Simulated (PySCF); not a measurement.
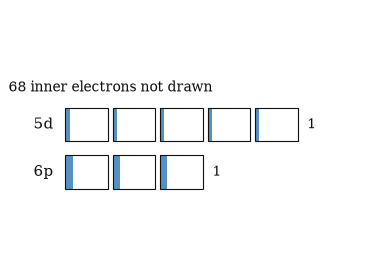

Figure 1. The outer shells of the nominal configuration: a box for each of the 2l + 1 orbitals, shaded by the share of the shell that is filled, with the electron count at the right.

**Atomic calculation for Hf²⁺**

- system: Hf²⁺, configuration 1s2 2s2 2p6 3s2 3p6 3d10 4s2 4p6 4d10 4f14 5s2 5p6 5d1 6p1, multiplicity 3.
- method: unrestricted PBE0, def2-QZVPPD with ECP60, scalar-relativistic core potential (PySCF)

## Input
```python
from pyscf import gto, scf, dft, mp, cc
mol = gto.M(atom="Hf 0 0 0", charge=2, spin=2, symmetry="D2h",
            basis="def2-QZVPPD",
            ecp="def2-QZVPPD")
mf = dft.UKS(mol, xc="PBE0")
mf.irrep_nelec = {'Ag': (1, 1), 'B1g': (1, 0), 'B1u': (2, 1), 'B2u': (1, 1), 'B3u': (1, 1)}
mf.kernel()
```

The script is an equivalent of what the driver set up; the driver started from orbitals of its own, so the log can be shorter than this script's would be, and it computed the properties (radii, ⟨L²⟩, response) afterwards. It held the occupations shell by shell, which the script's counts by irreducible representation don't always enforce.

## The program's output (extracts)
```
damping factor = 0
level_shift factor = 0
DIIS = <class 'pyscf.scf.diis.CDIIS'>
diis_start_cycle = 1
diis_space = 10
diis_damp = 0
SCF conv_tol = 1e-09
SCF conv_tol_grad = None
number electrons alpha = 6  beta = 4
XC functionals = PBE0
    C. Adamo and V. Barone.,  J. Chem. Phys. 110, 6158 (1999)
    M. Ernzerhof and G. E. Scuseria.,  J. Chem. Phys. 110, 5029 (1999)
cycle= 1 E= -46.8588166372347  delta_E= -0.00333  |g|= 0.0113  |ddm|= 0.183
cycle= 2 E= -46.858893149637  delta_E= -7.65e-05  |g|= 0.00212  |ddm|= 0.0218
cycle= 3 E= -46.8588964028912  delta_E= -3.25e-06  |g|= 0.000411  |ddm|= 0.00546
cycle= 4 E= -46.8588965961294  delta_E= -1.93e-07  |g|= 4.14e-05  |ddm|= 0.00112
cycle= 5 E= -46.8588965983421  delta_E= -2.21e-09  |g|= 3.7e-06  |ddm|= 0.000121
cycle= 6 E= -46.858896598355  delta_E= -1.3e-11  |g|= 2.33e-07  |ddm|= 1.03e-05
converged SCF energy = -46.858896598355  <S^2> = 2.0006571  2S+1 = 3.000438
```

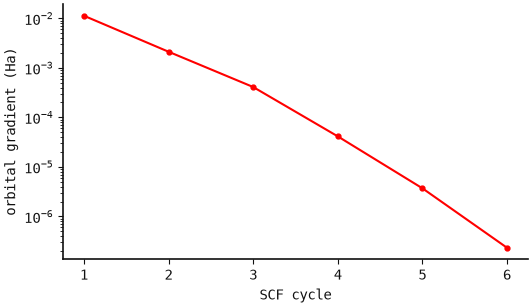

Figure 2. Convergence: orbital gradient against the SCF cycle. The residual falls at every step. It goes from 0.011 to 2.3×10⁻⁷ in 6 steps.

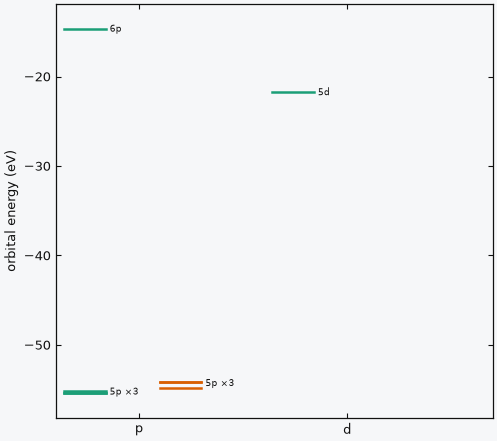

Figure 3. Orbital energies of the mean field, from the top down to −55.3 eV, by angular momentum, α spin at the left of each column and β at the right; ×n counts the orbitals under one label. Empty levels that the record names by l alone aren't drawn. The highest filled orbital is 6p α at −14.7 eV, the lowest empty one s α at −18.8 eV.

## Key numbers

| quantity | value |
| --- | --- |
| outcome | converged |
| total energy (valence electrons, under a core potential) | −46.858897 hartree |
| ⟨S²⟩ | 2.001 |
| ⟨L²⟩ | 8.02 |
| SCF iterations | 6 |
| hardware | 1 CPU thread, shared host |
| CPU time | 23 s (integrals apart) |

## Notes

The driver held the occupations shell by shell, and empty s and d levels lie below the filled 6p. This is not the ground configuration of the species. ⟨L²⟩ departs from that of the intended term, so the determinant mixes terms. Caveats: unstable response matrix: no polarizability.
